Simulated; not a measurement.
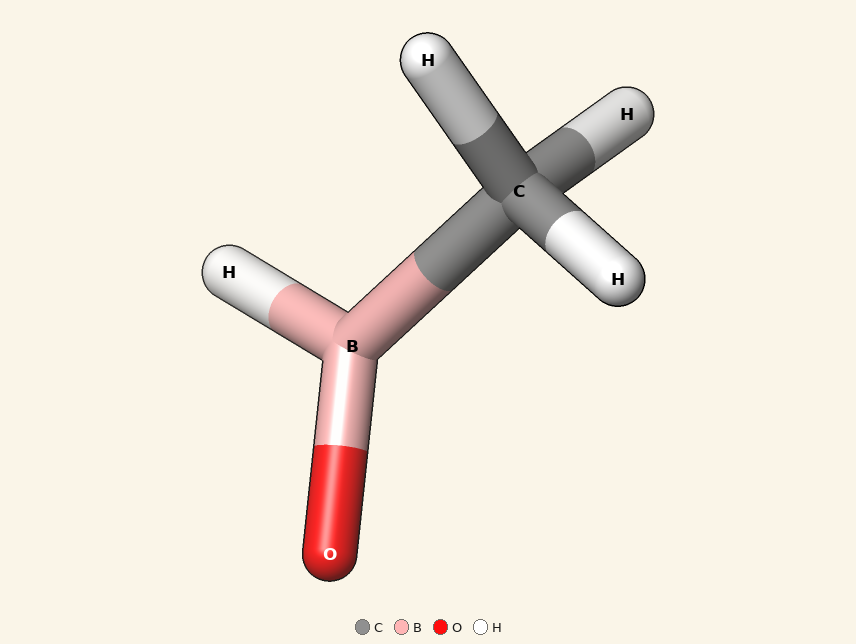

Starting geometry of the run.

Input:

```yaml
crystal:
  periodic: [false, false, false]
  atoms:
    - {symbol: C, position_ang: [-0.582345, 0.347918, -0.184612]}
    - {symbol: B, position_ang: [0.722677, -0.463734, 0.194474]}
    - {symbol: O, position_ang: [1.056880, -1.608296, -0.298101]}
    - {symbol: H, position_ang: [-1.192521, -0.166764, -0.925225]}
    - {symbol: H, position_ang: [-0.287036, 1.328336, -0.567013]}
    - {symbol: H, position_ang: [-1.167439, 0.515327, 0.723300]}
    - {symbol: H, position_ang: [1.511084, -0.020688, 1.011478]}
basis:
  gaussian: {orbitals: "6-31G*"}
magnetization: {spin_polarized: false, initial_magnetization: 1}
hamiltonian: {xc: {name: PBE}, dispersion: d3bj}
md: {timestep: 2 fs, n_steps: 50, ensemble: nvt_nose_hoover, temperature: 1500, initial_velocities: maxwell_boltzmann, seed: 628}
```

Command:

```sh
dft run in.yaml --threads 2 --pin off --events-out ev --progress --plain --max-ram 20480MiB --backend cpu
```

Result (its end):

```
mean field -3819.27593960 eV, -140.3558019821 hartree, gradient 1.6e-5 eV, S^2 0.750000; 2 other end points of the search recorded, 0 dependent functions left out
the calculation of the forces begins
reference -3819.27595847 eV, -140.3558026755 hartree; 12, 11 occupied and 41, 42 virtual orbitals, 623 factors
md step    50: t =   100.00 fs  T =   807.9 K  F+E_penalty+E_count = -3819.36001315 eV  E_kin = 0.522133 eV  conserved = -3819.12639656 eV  (48 SCF iters, 5 dispersion substeps)
Total energy: -3819.36003202 eV, -140.3588923214 hartree
Atom 0 at    -0.680897     0.374541    -0.086718 Å, force     4.483635     3.709671    -5.981599 eV/Å
Atom 1 at     0.845164    -0.406876    -0.300276 Å, force    -0.120338    -1.922893    -0.282826 eV/Å
Atom 2 at     1.032751    -1.698841     0.071612 Å, force    -0.330504     3.410666    -0.811672 eV/Å
Atom 3 at    -0.377213     1.480488    -0.019856 Å, force    -0.375629    -1.217934     0.976982 eV/Å
Atom 4 at    -1.079013    -0.082839     0.693279 Å, force    -2.869335    -1.926733     3.595191 eV/Å
Atom 5 at    -1.123499     0.469652    -1.154373 Å, force    -0.040502    -1.167985     1.612692 eV/Å
Atom 6 at     1.687524     0.299043    -1.005287 Å, force    -0.747327    -0.884791     0.891233 eV/Å
Dipole moment:    -0.208511     0.434375    -0.078763 e Å
```

Self-consistency was reached.

The run behind this (7 atoms in its input) needed 63 s of wall time on 2 threads (processor not recorded). The program was a development build.
